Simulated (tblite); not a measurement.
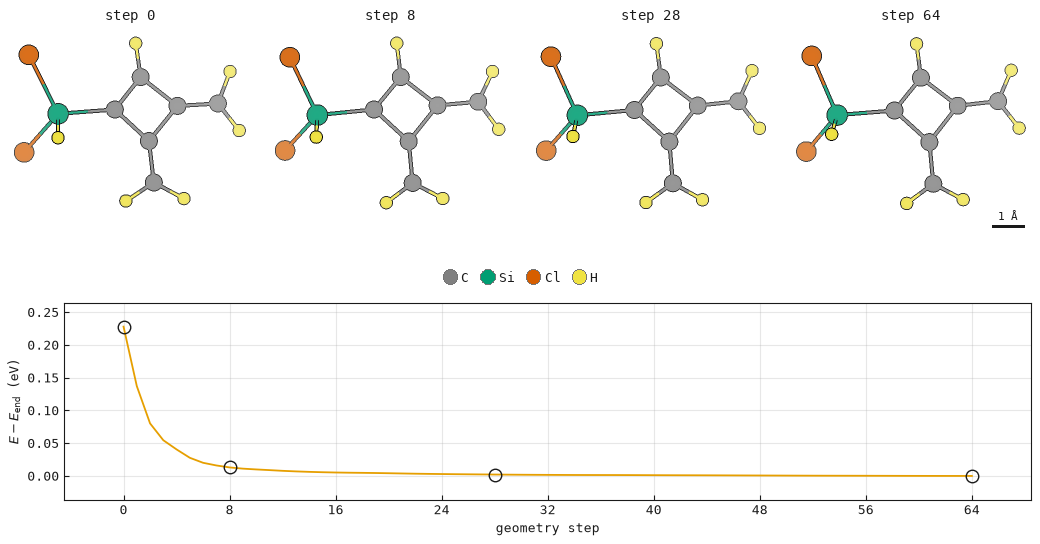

Frames of a relaxation of C$_{6}$H$_{6}$Cl$_{2}$Si, marked on the history of the run. Style: ball-and-stick. Shown at a tilt.

Theory: GFN2-xTB geometry optimisation, gas phase (tblite 0.8.0). 

Question: What happens along the run?

Answer: An H atom moves most after the best rigid fit: 0.24 Å. Largest moves by element: H 0.24 Å, Cl 0.17 Å, C 0.08 Å, Si 0.07 Å. Among the contacts that change: Cl–Si 2.115 → 2.022 Å, Cl–Si 2.075 → 2.020 Å, H–Si 1.487 → 1.458 Å, C–C 1.460 → 1.486 Å. Bond angles that change, for instance: C–Si–H 105.4° → 112.3°, C–C–H 116.1° → 121.5°, C–Si–Cl 112.9° → 108.1°. The energy falls by 0.228 eV in 64 geometry steps. From step 0 to 8: a Cl atom moves most (0.08 Å), energy −0.215 eV. From step 8 to 28: an H atom moves most (0.11 Å), energy −0.011 eV. From step 28 to 64: a Cl atom moves most (0.11 Å), energy −0.002 eV.

```
step  E − E(0), eV
   0        0.0000
   1       -0.0908
   2       -0.1477
   3       -0.1734
   4       -0.1874
   5       -0.2002
   6       -0.2079
   7       -0.2119
   8       -0.2149
   9       -0.2168
  10       -0.2180
  13       -0.2210
  16       -0.2227
  19       -0.2235
  21       -0.2242
  24       -0.2250
  27       -0.2256
  30       -0.2261
  33       -0.2264
  36       -0.2265
  38       -0.2266
  41       -0.2268
  44       -0.2270
  47       -0.2272
  50       -0.2274
  53       -0.2276
  55       -0.2276
  58       -0.2278
  61       -0.2279
  64       -0.2279
```

Timing: the GFN2-xTB geometry optimisation behind this (15 atoms in its input) took 1.1 s of wall time on one thread of Arm Neoverse N1, with a peak memory of 0.18 GiB. The host was shared with other jobs, which can slow a run.
